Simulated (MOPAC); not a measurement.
**PM6-D3 run of C2H5AlCl2O (SMILES CC[O][Al]([Cl])[Cl])**

What is the adiabatic ionisation energy of C2H5AlCl2O at PM6-D3? 

Program for the calculation: MOPAC 23.2.5.

13 further runs of the same task are left out: 2 that didn't finish, 11 set aside as unsound or not needed.

## (1) The system as given

C2H5AlCl2O has 11 atoms, charge 0, and is taken as a singlet. SMILES: `CC[O][Al]([Cl])[Cl]`. All atoms were displaced at random from a relaxed shape. The run starts from this shape.

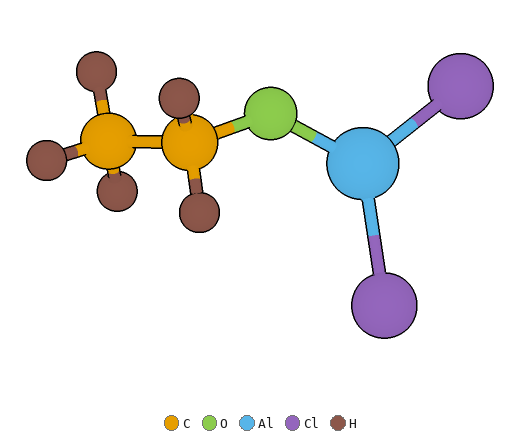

Viewed from a chosen angle; carbon amber, oxygen green, aluminium blue, chlorine purple, hydrogen brown.

## (2) A structure relaxation at PM6-D3

File input.mop:

```
PM6-D3 CYCLES=300 GNORM=0.01 PRECISE BONDS DISP EF AUX(PRECISION=6) THREADS=1
C2H5AlCl2O optimise
CC[O][Al]([Cl])[Cl]
C      0.000238    -1.383061     0.881778
C      0.801040    -0.310907     0.216269
O      0.095130     0.915565     0.180314
Al    -0.686592     1.784397    -0.961250
Cl    -0.722977     1.160096    -2.969081
Cl    -1.642914     3.532695    -0.430417
H      0.594525    -2.301295     0.938185
H     -0.895144    -1.610432     0.297046
H     -0.281233    -1.105490     1.917960
H      1.739381    -0.143668     0.727306
H      1.083106    -0.622938    -0.813361
```

Started as:

```bash
$ mopac input.mop
```

input.out, shortened:

```text
MOPAC v23.2.5
PM6-D3 CALCULATION RESULTS
[...]
 *  GNORM      - EXIT WHEN GRADIENT NORM DROPS BELOW 0.010
[...]
           Empirical Formula: C2 H5 O Al Cl2  =    11 atoms
      MOLECULAR POINT GROUP   :   C1
[...]
 CYCLE:     1 TIME:   0.012 TIME LEFT:  2.00D  GRAD.:   118.250 HEAT: -166.1736
[...]
 CYCLE:    73 TIME:   0.004 TIME LEFT:  2.00D  GRAD.:     0.007 HEAT: -178.7366
[...]
     SCF FIELD WAS ACHIEVED
[...]
                              SUM =       -178.73662 KCAL/MOL = FINAL HEAT OF FORMATION
          TOTAL ENERGY            =      -1169.92153 EV
          ELECTRONIC ENERGY       =      -3820.37970 EV
          CORE-CORE REPULSION     =       2650.45817 EV
          COSMO AREA              =        153.66 SQUARE ANGSTROMS
          COSMO VOLUME            =        150.70 CUBIC ANGSTROMS
          GRADIENT NORM           =          0.00747          =       0.00225 PER ATOM
          IONIZATION POTENTIAL    =         11.121505 EV
          HOMO LUMO ENERGIES (EV) =        -11.122  0.506
          NO. OF FILLED LEVELS    =         18
          MOLECULAR WEIGHT        =        142.9484         POINT GROUP:  C1
[...]
                             CARTESIAN COORDINATES
   1    C       -0.172562838    -1.203106243     0.308641739
   2    C        0.924710164    -0.156903816     0.193324551
   3    O        0.417905030     1.184675822     0.425380431
   4   Al       -0.638633967     1.749399644    -0.794595605
   5   Cl       -0.859537159     0.686105931    -2.565413119
   6   Cl       -1.653447668     3.519489059    -0.499817669
   7    H        0.246438227    -2.185213133     0.564889299
   8    H       -0.738650230    -1.343645734    -0.621484584
   9    H       -0.885219830    -0.946327920     1.104561953
  10    H        1.657355847    -0.242095776     1.023860712
  11    H        1.468567075    -0.221018679    -0.768129993
           Empirical Formula: C2 H5 O Al Cl2  =    11 atoms
[...]
              NET ATOMIC CHARGES AND DIPOLE CONTRIBUTIONS
  ATOM NO.   TYPE          CHARGE      No. of ELECS.   s-Pop       p-Pop       d-Pop
    1          C          -0.542831        4.5428     1.09218     3.45065
    2          C           0.071352        3.9286     1.08952     2.83913
    3          O          -0.541040        6.5410     1.85603     4.68501
    4         Al           0.907969        2.0920     0.79139     1.23023     0.07041
    5         Cl          -0.347207        7.3472     1.98874     5.35446     0.00400
    6         Cl          -0.303696        7.3037     1.98821     5.31190     0.00359
    7          H           0.166717        0.8333     0.83328
    8          H           0.169826        0.8302     0.83017
    9          H           0.172669        0.8273     0.82733
   10          H           0.132524        0.8675     0.86748
   11          H           0.113718        0.8863     0.88628
 DIPOLE           X         Y         Z       TOTAL
 POINT-CHG.     1.459    -2.550     0.792     3.042
 HYBRID        -0.391     0.220    -0.203     0.493
 SUM            1.067    -2.330     0.589     2.630
[...]
 * JOB ENDED NORMALLY *
[...]
```

It took 0.54 s on 1 thread of Arm Neoverse V1, shared host.

Steps, from the record of the run:

| step | energy from the first frame kept (eV) | largest force (eV/Å) |
| --- | --- | --- |
| 0 | 0.0000 | 3.4695 |
| 3 | -0.3122 | 0.7804 |
| 6 | -0.3542 | 0.6660 |
| 9 | -0.3856 | 0.3403 |
| 12 | -0.4171 | 0.2930 |
| 15 | -0.4433 | 0.1902 |
| 18 | -0.4499 | 0.0851 |
| 21 | -0.4554 | 0.1161 |
| 24 | -0.4613 | 0.0897 |
| 27 | -0.4804 | 0.2579 |
| 30 | -0.5152 | 0.1683 |
| 33 | -0.5272 | 0.0887 |
| 36 | -0.5313 | 0.0453 |
| 39 | -0.5329 | 0.0695 |
| 42 | -0.5357 | 0.0817 |
| 45 | -0.5401 | 0.1799 |
| 48 | -0.5423 | 0.0488 |
| 51 | -0.5434 | 0.0216 |
| 54 | -0.5437 | 0.0123 |
| 57 | -0.5439 | 0.0185 |
| 60 | -0.5442 | 0.0275 |
| 63 | -0.5446 | 0.0156 |
| 66 | -0.5448 | 0.0090 |
| 69 | -0.5448 | 0.0011 |
| 72 | -0.5448 | 0.0002 |

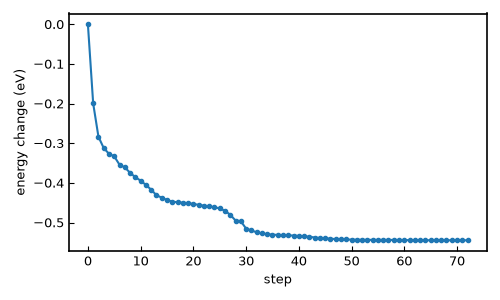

Energy along the run.

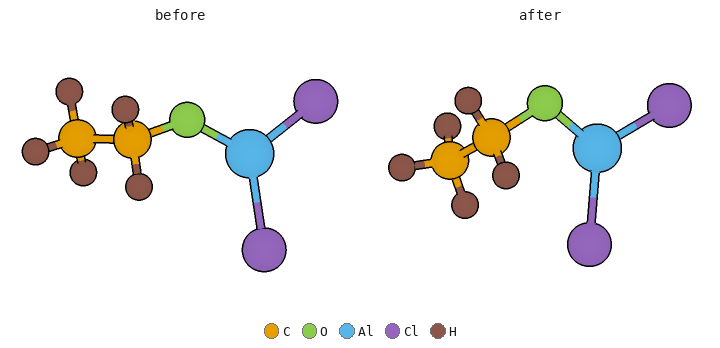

Before and after, at one scale.

After the run. Bond lengths: C1–C2 1.520 Å, C2–O3 1.453 Å, O3–Al4 1.710 Å, Al4–Cl5 2.077 Å, Al4–Cl6 2.062 Å, C1–H7 1.098 Å, C1–H8 1.098 Å, C1–H9 1.099 Å, C2–H10 1.111 Å, C2–H11 1.106 Å. Some angles: C1–C2–O3 111.8°, C2–O3–Al4 114.0°, O3–Al4–Cl5 120.3°, O3–Al4–Cl6 119.1°, Cl5–Al4–Cl6 120.6°, C1–C2–H10 111.5°, C1–C2–H11 112.4°, O3–C2–H10 100.5°, O3–C2–H11 111.3°, C2–C1–H7 111.0°.

## (3) The doublet cation: a geometry optimisation at PM6-D3

File c2h5alcl2o.mop:

```
DOUBLET UHF CYCLES=300 CHARGE=1 GNORM=0.05 DISP PM6-D3 AUX(PRECISION=6) THREADS=1
C2H5AlCl2O optimise

C     -0.172563 1    -1.203106 1     0.308642 1
C      0.924710 1    -0.156904 1     0.193325 1
O      0.417905 1     1.184676 1     0.425380 1
Al    -0.638634 1     1.749400 1    -0.794596 1
Cl    -0.859537 1     0.686106 1    -2.565413 1
Cl    -1.653448 1     3.519489 1    -0.499818 1
H      0.246438 1    -2.185213 1     0.564889 1
H     -0.738650 1    -1.343646 1    -0.621485 1
H     -0.885220 1    -0.946328 1     1.104562 1
H      1.657356 1    -0.242096 1     1.023861 1
H      1.468567 1    -0.221019 1    -0.768130 1
```

Started as:

```bash
$ mopac c2h5alcl2o.mop
```

c2h5alcl2o.out, shortened:

```text
MOPAC v23.2.5
PM6-D3 CALCULATION RESULTS
[...]
 *  GNORM      - EXIT WHEN GRADIENT NORM DROPS BELOW 0.050
[...]
           Empirical Formula: C2 H5 O Al Cl2  =    11 atoms
      MOLECULAR POINT GROUP   :   C1
[...]
 CYCLE:     1 TIME:   0.027 TIME LEFT:  2.00D  GRAD.:   183.062 HEAT:  63.02915
[...]
 CYCLE:    81 TIME:   0.008 TIME LEFT:  2.00D  GRAD.:     0.034 HEAT:  40.53619
[...]
     SCF FIELD WAS ACHIEVED
[...]
                              SUM =         40.53619 KCAL/MOL = FINAL HEAT OF FORMATION
          TOTAL ENERGY            =      -1160.42250 EV
          ELECTRONIC ENERGY       =      -3849.46296 EV
          CORE-CORE REPULSION     =       2689.04046 EV
          COSMO AREA              =        151.90 SQUARE ANGSTROMS
          COSMO VOLUME            =        150.29 CUBIC ANGSTROMS
          GRADIENT NORM           =          0.03444          =       0.01038 PER ATOM
          IONIZATION POTENTIAL    =         15.825438 EV
          ALPHA SOMO LUMO (EV)    =        -15.846 -4.761
          BETA  SOMO LUMO (EV)    =        -15.825 -7.990
          NO. OF ALPHA ELECTRONS  =         18
          NO. OF BETA  ELECTRONS  =         17
          MOLECULAR WEIGHT        =        142.9484         POINT GROUP:  C1
[...]
              NET ATOMIC CHARGES AND DIPOLE CONTRIBUTIONS
  ATOM NO.   TYPE          CHARGE      No. of ELECS.   s-Pop       p-Pop       d-Pop
    1          C          -0.571119        4.5711     1.08909     3.48203
    2          C          -0.040984        4.0410     1.10839     2.93259
    3          O          -0.134618        6.1346     1.87466     4.25996
    4         Al           0.935192        2.0648     0.81261     1.18355     0.06865
    5         Cl          -0.177990        7.1780     1.98837     5.18499     0.00462
    6         Cl          -0.178353        7.1784     1.98838     5.18535     0.00463
    7          H           0.228584        0.7714     0.77142
    8          H           0.207520        0.7925     0.79248
    9          H           0.207761        0.7922     0.79224
   10          H           0.262064        0.7379     0.73794
   11          H           0.261944        0.7381     0.73806
 DIPOLE           X         Y         Z       TOTAL
 POINT-CHG.     3.741    -3.910     3.720     6.567
 HYBRID        -0.023     0.291    -0.204     0.356
 SUM            3.718    -3.619     3.515     6.267
[...]
 * JOB ENDED NORMALLY *
[...]
```

Wall time 0.73 s (1 thread of Arm Neoverse V1, shared host).

Steps, from the record of the run:

| step | energy from the first frame kept (eV) | largest force (eV/Å) |
| --- | --- | --- |
| 0 | 0.0000 | 5.9567 |
| 4 | -0.5052 | 1.2226 |
| 8 | -0.6653 | 0.8666 |
| 12 | -0.7594 | 0.2945 |
| 16 | -0.8115 | 0.3486 |
| 20 | -0.8886 | 0.3812 |
| 24 | -0.9276 | 0.2063 |
| 28 | -0.9423 | 0.1008 |
| 32 | -0.9619 | 0.1538 |
| 36 | -0.9687 | 0.0563 |
| 40 | -0.9704 | 0.0437 |
| 44 | -0.9714 | 0.0298 |
| 48 | -0.9719 | 0.0188 |
| 52 | -0.9724 | 0.0183 |
| 56 | -0.9731 | 0.0355 |
| 60 | -0.9735 | 0.0170 |
| 64 | -0.9738 | 0.0403 |
| 68 | -0.9748 | 0.0299 |
| 72 | -0.9753 | 0.0125 |
| 76 | -0.9754 | 0.0090 |
| 80 | -0.9754 | 0.0007 |

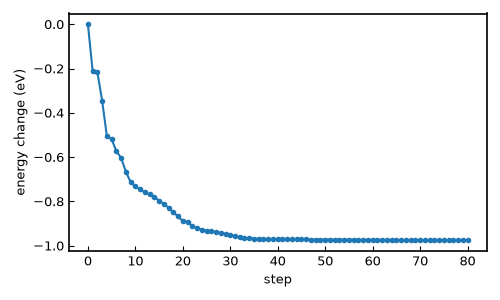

Energy along the run.

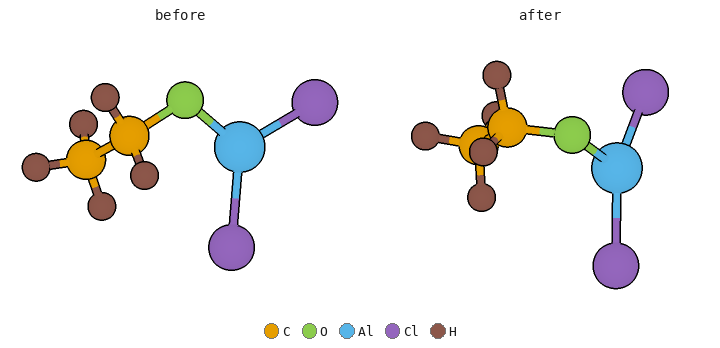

Before and after, at one scale.

After the run. Bond lengths: C1–C2 1.497 Å, C2–O3 1.364 Å, O3–Al4 1.864 Å, Al4–Cl5 2.020 Å, Al4–Cl6 2.020 Å, C1–H7 1.114 Å, C1–H8 1.107 Å, C1–H9 1.107 Å, C2–H10 1.154 Å, C2–H11 1.154 Å. Some angles: C1–C2–O3 120.8°, C2–O3–Al4 113.0°, O3–Al4–Cl5 107.6°, O3–Al4–Cl6 107.7°, Cl5–Al4–Cl6 144.6°, C1–C2–H10 115.0°, C1–C2–H11 115.0°, O3–C2–H10 103.7°, O3–C2–H11 103.7°, C2–C1–H7 110.9°.

## (4) Results

At PM6-D3:

| quantity | value |
| --- | --- |
| run 1, PM6-D3: total energy at the end | -42.99382 Eh |
| run 1, PM6-D3: dipole moment | 2.63 D |
| run 1, PM6-D3: HOMO energy | -11.12 eV |
| run 1, PM6-D3: LUMO energy | 0.51 eV |
| run 1, PM6-D3: HOMO–LUMO gap | 11.63 eV |
| run 1, PM6-D3: dispersion energy | -13.06 kJ/mol |
| run 1, PM6-D3: heat of formation | -178.7 kcal/mol |
| doublet cation: total energy at the end | -42.64474 Eh |
| doublet cation: HOMO energy (over α and β) | -15.82 eV |
| doublet cation: LUMO energy (over α and β) | -7.99 eV |
| doublet cation: dispersion energy | -12.21 kJ/mol |
| doublet cation: heat of formation | 40.5 kcal/mol |
| doublet cation: ⟨S²⟩ | 0.763 |
| adiabatic ionisation energy (to the doublet cation, no zero-point term) | 9.509 eV |

What this shows: The adiabatic ionisation energy (to the doublet cation, no zero-point term) is 9.51 eV (219 kcal/mol). The optimisation (run 1, PM6-D3) took 72 steps and changed the energy by -0.545 eV. The optimisation (doublet cation) took 80 steps and changed the energy by -0.975 eV.
